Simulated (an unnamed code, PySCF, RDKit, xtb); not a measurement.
# CuSi2H5: from the formula to a structure, part 3 of 3

Only the formula CuSi2H5 is given. Aim: find the structure of lowest free energy at 298.15 K, then its properties.

xtb, the unnamed code and PySCF; isolated molecules.

## (14) Electronic excitations (TD-CAM-B3LYP/def2-SVPD)

An in-house driver calls PySCF's response routines at TD-CAM-B3LYP/def2-SVPD; it has no typed input.

Output:

```text
coarse grid: 32624 points
cycle   1  E = -2221.7081248099  dE =  1.901e-01  |g| = 1.892e+00  |ddm| = 3.502e+00
cycle   2  E = -2221.1539106786  dE =  5.542e-01  |g| = 2.369e+00  |ddm| = 5.402e+00
cycle   3  E = -2222.1497506651  dE = -9.958e-01  |g| = 2.538e-01  |ddm| = 4.099e+00
cycle   4  E = -2222.1588942826  dE = -9.144e-03  |g| = 2.445e-02  |ddm| = 2.409e-01
cycle   5  E = -2222.1591095535  dE = -2.153e-04  |g| = 8.459e-03  |ddm| = 5.489e-02
cycle   6  E = -2222.1591330589  dE = -2.351e-05  |g| = 5.733e-03  |ddm| = 2.059e-02
cycle   7  E = -2222.1591418700  dE = -8.811e-06  |g| = 1.210e-03  |ddm| = 1.114e-02
final grid: 63752 points
cycle   8  E = -2222.1591278660  dE =  1.215e-07  |g| = 2.374e-03  |ddm| = 4.346e-03
cycle   9  E = -2222.1591249659  dE =  2.900e-06  |g| = 5.285e-03  |ddm| = 7.514e-03
cycle  10  E = -2222.1591287102  dE = -3.744e-06  |g| = 9.054e-05  |ddm| = 5.247e-03
cycle  11  E = -2222.1591287253  dE = -1.510e-08  |g| = 5.079e-05  |ddm| = 5.412e-04
cycle  12  E = -2222.1591287279  dE = -2.630e-09  |g| = 5.939e-06  |ddm| = 2.422e-04
cycle  13  E = -2222.1591287279  dE = -4.411e-11  |g| = 2.529e-06  |ddm| = 2.317e-05
converged SCF energy = -2222.1591287279

Static polarisability (au): isotropic 90.493, principal 71.098 97.033 103.349

Singlet excitations
state   eV       nm        f      main configurations
  1   3.2071    386.6   0.08230   H->L 0.95
  2   3.3955    365.1   0.01325   H->L+1 0.96
  3   4.3956    282.1   0.04396   H-1->L 0.90
  4   4.8296    256.7   0.00097   H-1->L+1 0.93
  5   5.0279    246.6   0.17595   H->L+2 0.88
  6   5.1867    239.0   0.00085   H->L+3 0.91
  7   5.2711    235.2   0.02514   H-3->L 0.82
  8   5.3958    229.8   0.00002   H-2->L 0.35, H-4->L 0.30, H-5->L 0.29

Triplet excitations (Tamm-Dancoff, eV): 2.4980 2.9481 3.8607
```

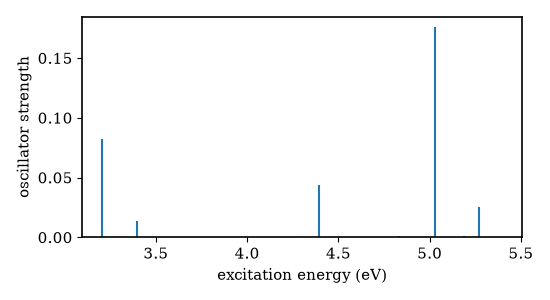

Vertical excitations as sticks.

The roots found:

```csv
excited state,energy (eV),strength
1,3.207,0.0823
2,3.396,0.0132
3,4.396,0.0440
4,4.830,0.0010
5,5.028,0.1759
6,5.187,0.0008
7,5.271,0.0251
8,5.396,0.0000
```

## (15) NMR shieldings (GIAO PBE0/pcSseg-1)

An in-house driver calls PySCF's response routines at GIAO PBE0/pcSseg-1; it has no typed input.

Output:

```text
coarse grid: 32624 points
cycle   1  E = -2219.9138629068  dE =  1.572e+00  |g| = 4.646e+00  |ddm| = 3.618e+00
cycle   2  E = -2213.4127905498  dE =  6.501e+00  |g| = 8.790e+00  |ddm| = 6.387e+00
cycle   3  E = -2221.6047469674  dE = -8.192e+00  |g| = 1.349e+00  |ddm| = 5.058e+00
cycle   4  E = -2221.6281396541  dE = -2.339e-02  |g| = 6.345e-01  |ddm| = 1.932e+00
cycle   5  E = -2221.7853060093  dE = -1.572e-01  |g| = 1.132e-01  |ddm| = 1.357e+00
cycle   6  E = -2221.7868799641  dE = -1.574e-03  |g| = 4.872e-02  |ddm| = 1.186e-01
cycle   7  E = -2221.7874039890  dE = -5.240e-04  |g| = 5.504e-03  |ddm| = 6.933e-02
cycle   8  E = -2221.7874127868  dE = -8.798e-06  |g| = 1.613e-03  |ddm| = 9.904e-03
final grid: 63752 points
cycle   9  E = -2221.7874219970  dE =  6.588e-07  |g| = 3.954e-03  |ddm| = 3.923e-03
cycle  10  E = -2221.7874117184  dE =  1.028e-05  |g| = 1.208e-02  |ddm| = 7.056e-03
cycle  11  E = -2221.7874233031  dE = -1.158e-05  |g| = 3.136e-04  |ddm| = 5.365e-03
cycle  12  E = -2221.7874233312  dE = -2.809e-08  |g| = 8.263e-05  |ddm| = 5.820e-04
cycle  13  E = -2221.7874233330  dE = -1.829e-09  |g| = 1.365e-05  |ddm| = 1.551e-04
cycle  14  E = -2221.7874233331  dE = -1.028e-10  |g| = 8.916e-06  |ddm| = 5.245e-05
converged SCF energy = -2221.7874233331

GIAO shielding tensors (ppm)
atom      isotropic    diamagn.    paramagn.     s11        s22        s33       span
  0 Cu     721.774    2409.253   -1687.479   -357.520   1089.976   1432.866   1790.386
  1 Si     410.980     880.211    -469.231    326.887    446.326    459.726    132.839
  2 Si     514.363     880.931    -366.568    465.858    484.482    592.749    126.891
  3 H       28.600      29.007      -0.407     23.920     27.066     34.813     10.893
  4 H       26.600      28.609      -2.009     23.188     24.281     32.331      9.142
  5 H       28.600      29.191      -0.591     23.919     27.066     34.813     10.894
  6 H       26.600      28.863      -2.263     23.189     24.280     32.331      9.143
  7 H       27.734      29.399      -1.665     19.003     23.833     40.367     21.364
```

Isotropic shieldings (absolute, not shifts):

```csv
atoms,shielding (ppm)
Cu1,721.8
Si2,411.0
Si3,514.4
H4,28.60
H5,26.60
H6,28.60
H7,26.60
H8,27.73
```

## (16) The cation at the same geometry (PBE0/def2-TZVPD)

File input.yaml:

```yaml
basis:
  gaussian:
    orbitals: def2-TZVPD
crystal:
  periodic: [false, false, false]
  atoms:
    - {symbol: Cu, position_ang: [0.184674, -0.293505, -1.346593]}
    - {symbol: Si, position_ang: [0.705274, 0.735103, 0.532955]}
    - {symbol: Si, position_ang: [-0.360842, -1.454362, 0.366210]}
    - {symbol: H, position_ang: [0.532275, -2.414466, 1.073949]}
    - {symbol: H, position_ang: [2.129410, 0.858723, 0.953672]}
    - {symbol: H, position_ang: [-1.655173, -1.350915, 1.097230]}
    - {symbol: H, position_ang: [-0.070248, 1.927144, 0.977945]}
    - {symbol: H, position_ang: [0.894680, 1.160818, -1.061519]}
total_charge: 1
hamiltonian:
  xc: {name: PBE0}
magnetization:
  spin_polarized: true
  initial_magnetization: 1
```

Started as:

```
$ dft run input.yaml --threads 1 --pin off --max-ram 2610MiB --events-out events.jsonl --progress --plain --runs-dir runs
```

Output (excerpt; [...] marks lines left out):

```text
Warning: RAYON_NUM_THREADS=1 ignored (pool sized by the plan → 1); use --threads N
[... 2 set-up lines as earlier in the session ...]
[...]
1395 factors; their error is unknown
[...]
mean field -60456.07825831 eV, -2221.7198973911 hartree, gradient 1.2e-5 eV, S^2 0.757695; 0 other end points of the search recorded, 0 dependent functions left out
reference -60456.07830352 eV, -2221.7198990528 hartree; 31, 30 occupied and 148, 149 virtual orbitals, 1395 factors
Total energy: -60456.07830352 eV, -2221.7198990528 hartree
```

It took 18 s on 1 thread of Intel Xeon Platinum 8375C at 2.90GHz (Ice Lake), shared host; peak memory 0.62 GiB.

Difference from the parent: 7.71 eV.

## (17) The anion at the same geometry (PBE0/def2-TZVPD)

input.yaml, as its differences from that of step 16:

```diff
@@ -1,4 +1 @@
-basis:
-  gaussian:
-    orbitals: def2-TZVPD
 crystal:
@@ -14,5 +11,10 @@
     - {symbol: H, position_ang: [0.894680, 1.160818, -1.061519]}
-total_charge: 1
+basis:
+  gaussian:
+    orbitals: def2-TZVPD
+scf:
+  lower_state_search: off
+total_charge: -1
 hamiltonian:
-  xc: {name: PBE0}
+  xc: pbe0
 magnetization:
```

Started as:

```
$ dft run input.yaml --threads 1 --pin off --max-ram 2610MiB --events-out events.jsonl --progress --plain --runs-dir runs
```

Output (excerpt; [...] marks lines left out):

```text
Warning: RAYON_NUM_THREADS=1 ignored (pool sized by the plan → 1); use --threads N
[... 2 set-up lines as earlier in the session ...]
[...]
1395 factors; their error is unknown
[...]
mean field -60464.26618567 eV, -2222.0207981719 hartree, gradient 5.1e-6 eV, S^2 0.754370; 0 other end points of the search recorded, 0 dependent functions left out
reference -60464.26623365 eV, -2222.0207999350 hartree; 32, 31 occupied and 147, 148 virtual orbitals, 1395 factors
Total energy: -60464.26623365 eV, -2222.0207999350 hartree
Checks for a lower state left out: stability, starts, cluster_reference, orbital_swaps, neighbouring_geometries, increment
```

It took 12 s on 1 thread of Intel Xeon Platinum 8375C at 2.90GHz (Ice Lake), shared host; peak memory 0.53 GiB.

Parent less the species with the added electron: 0.48 eV.

## (18) The triplet at the same geometry (PBE0/def2-TZVPD)

input.yaml, as its differences from that of step 17:

```diff
@@ -14,9 +14,6 @@
     orbitals: def2-TZVPD
-scf:
-  lower_state_search: off
-total_charge: -1
+magnetization:
+  spin_polarized: true
+  initial_magnetization: 2
 hamiltonian:
   xc: pbe0
-magnetization:
-  spin_polarized: true
-  initial_magnetization: 1
```

Started as:

```
$ dft run input.yaml --threads 1 --pin off --max-ram 2610MiB --events-out events.jsonl --progress --plain --runs-dir runs
```

Output (excerpt; [...] marks lines left out):

```text
Warning: RAYON_NUM_THREADS=1 ignored (pool sized by the plan → 1); use --threads N
[... 2 set-up lines as earlier in the session ...]
[...]
1395 factors; their error is unknown
[...]
mean field -60461.35924856 eV, -2221.9139702035 hartree, gradient 1.4e-5 eV, S^2 2.009171; 5 other end points of the search recorded, 0 dependent functions left out
reference -60461.35929364 eV, -2221.9139718600 hartree; 32, 30 occupied and 147, 149 virtual orbitals, 1395 factors
Total energy: -60461.35929364 eV, -2221.9139718600 hartree
```

Wall time 45 s (1 thread of Intel Xeon Platinum 8375C at 2.90GHz (Ice Lake), shared host); peak memory 0.64 GiB.

It lies 2.43 eV above the singlet.

## (19) What came out

The summary covers parts 1 to 3.

```
                                               quantity                                                                    value
                                 lowest structure found                                            hydrogen-bridged, singlet, Cs
                                          next finalist                    [SiH2][Cu][SiH3] ‡, singlet, 9.7 kcal/mol higher in G
              share at equilibrium, among the finalists                                                                  100.0 %
                                                 funnel  19 starts, 14 minima at GFN2-xTB, 8 screening runs, 3 relaxed, 3 ranked
harmonic wavenumbers, lowest and highest (B3LYP/6-31G*)                                                        238 and 2244 cm⁻¹
                    rotational constants, same geometry                                               0.1602, 0.15, 0.08199 cm⁻¹
                        dipole moment (PBE0/def2-TZVPD)                                                                   2.00 D
                          HOMO energy (PBE0/def2-TZVPD)                                                                 -5.88 eV
                          LUMO energy (PBE0/def2-TZVPD)                                                                 -1.84 eV
                        HOMO–LUMO gap (PBE0/def2-TZVPD)                                                                  4.03 eV
             lowest excitation (TD-CAM-B3LYP/def2-SVPD)                                                      3.21 eV (f = 0.082)
           strongest of the states computed, same level                                                      5.03 eV (f = 0.176)
    lowest triplet excitation, same level, Tamm-Dancoff                                                                  2.50 eV
                             vertical ionisation energy                                                                  7.71 eV
                             vertical electron affinity                                                                  0.48 eV
                          vertical triplet less singlet                                                                 +2.43 eV
```

What this shows: a hydrogen-bridged structure, in which H8 bridges Cu1 and Si2 (1.643 and 1.661 Å) comes out lowest. It came from a random start; the drawn patterns missed it. Among the finalists first place is clear (9.7 kcal/mol); structures outside the list aren't covered. B3LYP/6-31G*, HF/def2-TZVP and MP2/def2-TZVP already put its bonding pattern lowest among the structures in one piece. A large T1 diagnostic among the finalists warns that one reference determinant may not suffice. It concerns: the winner; the finalist [SiH2][Cu][SiH3] ‡ (singlet); the finalist [SiH3][SiH][CuH] ‡ (singlet). Lowest found is not proven lowest: the search is finite, and each finalist counts with one conformer. Patterns outside the rules of the enumeration were met only by chance.

‡ marks the bonded skeleton alone, with all bonds drawn single: no Lewis structure was assigned that passes a check against the bond lengths.
